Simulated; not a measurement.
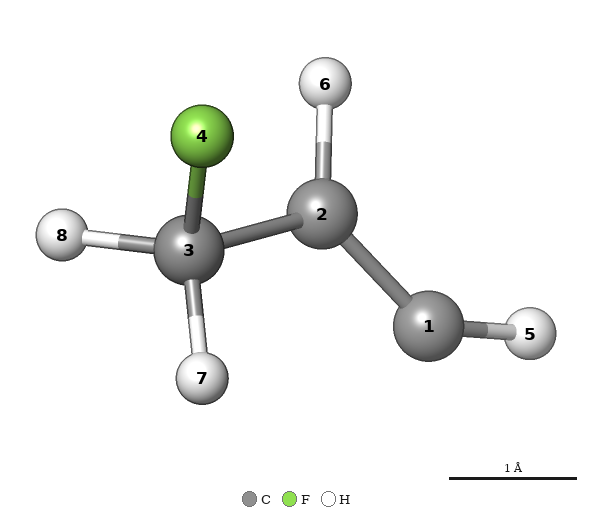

The view is orthographic, and the bar gives the scale. Charge 0, doublet. Computed geometry: PBE0-D4/def2-TZVP optimisation. No frequency run is at hand to confirm it as a minimum.

Reconstruct the coordinates (Å) as seen: x to the right, y up, z towards the viewer, origin at the mean of the atomic positions.

```xyz
8
C3H4F
C    1.15  -0.64  -0.84
C    0.31   0.24  -0.39
C   -0.74  -0.04   0.64
F   -0.63   0.85   1.69
H    1.95  -0.70  -1.57
H    0.34   1.27  -0.76
H   -0.63  -1.05   1.03
H   -1.74   0.08   0.21
```

Timing: the PBE0-D4/def2-TZVP relaxation behind this (8 atoms in its input) took 39 s on 2 threads of AMD EPYC 7R13. The host was shared, so the time is rough. The program was a development build.
